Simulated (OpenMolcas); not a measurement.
**singlet [NO2]+: a chain of runs**

We compute the energy (HF/STO-3G), then the energy (FCI/STO-3G) of singlet [NO2]+. 

The calculation is run with OpenMolcas 26.06.

1 further run of the same task is left out (for a known fault of the program).

## 1. The structure to begin with

[NO2]+: 3 atoms, total charge +1, spin state singlet. SMILES of the parent species: `[O]N=O`. The shape is that of a GFN2-xTB optimisation. That shape belongs to the parent species and isn't relaxed for this state.

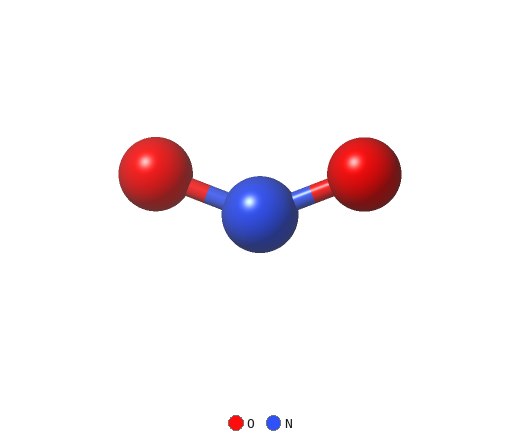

Viewed from a chosen angle; oxygen red, nitrogen blue.

## 2. The energy at HF/STO-3G (run 1)

The input, step1.input:

```
&GATEWAY
 BASLIB
 $CurrDir
 COORD
 3
 angstrom
 O        0.201690      -1.092400      -0.004860
 N       -0.247880      -0.008390      -0.136210
 O        0.046180       1.100790       0.141070
 BASIS
 STO-3G
 GROUP
 NoSym

&SEWARD

&SCF
 CHARGE
 1
 PRORBITALS
 1 1
```

The basis set STO-3G is read from a file made from the Basis Set Exchange's data (not shown).

On the command line:

```
export MOLCAS_MEM=1860
pymolcas step1.input > step1.log
```

Output:

```text
--- Start Module: gateway ---
[...]
--- Stop Module: gateway /rc=_RC_ALL_IS_WELL_ ---
--- Start Module: seward ---
[...]
      Basis functions           15
--- Stop Module: seward /rc=_RC_ALL_IS_WELL_ ---
--- Start Module: scf ---
[...]
       Convergence after  16 Iterations
[...]
::    Total SCF energy                               -200.9216705148
[...]
      Total spin, S                                     0.0000000000
[...]
      Total electronic charge=   22.000000
      Total            charge=    1.000000
[...]
      Dipole Moment (debye):
      Origin of the operator (angstrom)=    0.0107    0.0004    0.0059
                   X= -4.6228E-01               Y= -1.5124E-02               Z= -2.5397E-01           Total=  5.2767E-01
      Center of Charge (angstrom)
[...]
--- Stop Module: scf /rc=_RC_ALL_IS_WELL_ ---
[...]
```

It took 1.6 s on 1 thread of Arm Neoverse V1, shared host; peak memory 0.37 GiB.

## 3. The energy at FCI/STO-3G (run 2)

The input, step2.inp:

```
>>> EXPORT MOLCAS_PRINT=2
&GATEWAY
BasLib
$CurrDir
Coord
3
angstrom
O        0.201690      -1.092400      -0.004860
N       -0.247880      -0.008390      -0.136210
O        0.046180       1.100790       0.141070
Basis
STO-3G
Group
NoSym
&SEWARD
&RASSCF
FileOrb
$CurrDir/step1.ScfOrb
Spin
1
Nactel
16 0 0
Inactive
3
Ras2
12
CIRoot
3 3 1
OrbListing
Nothing
OrbAppear
Compact
CIOnly
```

The basis set STO-3G is read from a file made from the Basis Set Exchange's data (not shown).

On the command line:

```
export MOLCAS_MEM=1860
pymolcas step2.inp > step2.log
```

Output:

```text
--- Start Module: gateway ---
[...]
--- Stop Module: gateway /rc=_RC_ALL_IS_WELL_ ---
--- Start Module: seward ---
[...]
      Basis functions           15
--- Stop Module: seward /rc=_RC_ALL_IS_WELL_ ---
--- Start Module: rasscf ---
[...]
      Number of active orbitals                 12
[...]
      Spin quantum number                      0.0
[...]
      Active orbitals                           12
[...]
      Number of CSFs                         70785
[...]
      Number of root(s) required                 3
[...]
      printout of CI-coefficients larger than  0.05 for root  1
      energy=    -201.229941
      conf/sym  111111111111     Coeff  Weight
             1  222222220000  -0.89276 0.79703
             4  222222202000   0.16936 0.02868
            10  222222udud00  -0.14198 0.02016
            12  222222uudd00  -0.13812 0.01908
            17  222222020200   0.14474 0.02095
           107  22222u2d2000   0.05505 0.00303
[...]
      Natural orbitals and occupation numbers for root  1
      sym 1:   1.996056   1.996238   1.980883   1.957269   1.950646   1.963208   1.880502   1.853180   0.195285   0.163804
               0.040964   0.021965
      Natural orbitals and occupation numbers for root  2
      sym 1:   1.996036   1.995807   1.980500   1.879665   1.981766   1.969469   1.015680   1.960574   1.036236   0.117644
               0.042102   0.024521
      Natural orbitals and occupation numbers for root  3
      sym 1:   1.994786   1.994274   1.978428   1.936668   1.913835   1.965125   1.725679   1.242101   0.839796   0.341470
               0.042950   0.024888
[...]
::    RASSCF root number  1 Total energy:   -201.22994123
::    RASSCF root number  2 Total energy:   -201.09766956
::    RASSCF root number  3 Total energy:   -201.07700153
[...]
      Total electronic charge=   22.000000
      Total            charge=    1.000000
[...]
      Dipole Moment (debye):
      Origin of the operator (angstrom)=    0.0107    0.0004    0.0059
                   X= -2.0730E-01               Y= -7.0029E-03               Z= -1.1391E-01           Total=  2.3664E-01
      Center of Charge (angstrom)
[...]
--- Stop Module: rasscf /rc=_RC_ALL_IS_WELL_ ---
[...]
```

Run time: 35 s. Hardware: 1 thread of Arm Neoverse V1, shared host; peak memory 0.37 GiB.

The roots found:

| excited state | energy (eV) |
| --- | --- |
| 1 | 3.599 |
| 2 | 4.162 |

## 4. Results

| quantity | value |
| --- | --- |
| run 1, HF/STO-3G: total energy | -200.92167 Eh |
| run 1, HF/STO-3G: HOMO energy | -22.98 eV |
| run 1, HF/STO-3G: LUMO energy | -9.05 eV |
| run 1, HF/STO-3G: HOMO–LUMO gap | 13.93 eV |
| run 2, FCI/STO-3G: total energy | -201.22994 Eh |
| run 2, FCI/STO-3G: lowest excitation energy within this active space | 3.60 eV |

In words: Excitation energies in a minimal basis are rough.
